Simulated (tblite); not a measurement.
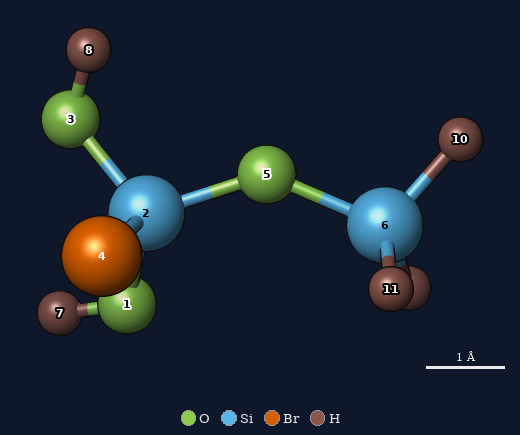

The input geometry (ball-and-stick view, seen at a tilt; atoms are numbered from 1 in the order of the input). Bond lengths as drawn: Br–Si 2.18 Å, H–O 0.94 to 1.03 Å, H–Si 1.46 to 1.51 Å and O–Si 1.60 to 1.67 Å.

# Run report: Si2H5BrO3, single-point calculation

- system: Si2H5BrO3
- method: IPEA1-xTB, R-SCC (tblite 0.8.0)

The geometry: force field.

## Input (calc.py)
```python
# IPEA1-xTB single point with ASE
import json
import numpy as np
from ase.io.zmatrix import parse_zmatrix
from tblite.ase import TBLite
from ase.units import Hartree
from ase.units import Debye

atoms = parse_zmatrix("""
O
Si 1 1.601438
O 2 1.628493 1 106.00836
Br 2 2.179143 1 112.23872 3 116.25662
O 2 1.637766 1 112.90207 3 -121.15553
Si 5 1.671443 2 138.93043 1 -48.79822
H 1 0.939787 2 117.38757 3 -35.42473
H 3 1.029872 2 113.24947 1 -165.80688
H 6 1.512854 5 110.26919 2 66.07539
H 6 1.482538 9 107.78816 5 -117.99784
H 6 1.462322 10 110.71682 9 121.42234
""")
start = atoms.get_positions()

atoms.calc = TBLite(method="IPEA1-xTB", charge=0, multiplicity=1, verbosity=0)
print(f"E: {atoms.get_potential_energy() / Hartree:.6f} Eh")
print(f"Dipole: {np.linalg.norm(atoms.get_dipole_moment()) / Debye:.4f} D")
for a, q in zip(atoms, atoms.get_charges()):
    print(f"{a.symbol}{a.index + 1} {q:+.4f}")
json.dump(dict(energy=atoms.get_potential_energy(), forces=atoms.get_forces().tolist(), dipole=atoms.get_dipole_moment().tolist(), charges=atoms.get_charges().tolist(),
               symbols=atoms.get_chemical_symbols(), start=start.tolist(), final=atoms.positions.tolist()), open("results.json", "w"))
```

Machine: 1 thread of Intel Xeon (Granite Rapids), 192 GiB of memory available, shared host.

Launch command:
```bash
python calc.py
```

## Log
```
E: -25.093615 Eh
Dipole: 1.8673 D
O1 -0.3054
Si2 +0.3627
O3 -0.3173
Br4 -0.0576
O5 -0.2381
Si6 +0.2246
H7 +0.2497
H8 +0.2373
H9 -0.0540
H10 -0.0549
H11 -0.0470
```

## Summary

| quantity | value |
| --- | --- |
| outcome | converged |
| total energy | −25.093614 hartree |
| largest force | 4.086 eV/Å |
| dipole moment | 1.87 D |
| peak memory | 0.11 GiB |

Time and hardware: the tblite run behind this (11 atoms in its input) took 0.4 s of wall time on one thread of Intel Xeon 6975P-C (Granite Rapids). The machine was shared, so the time is rough.
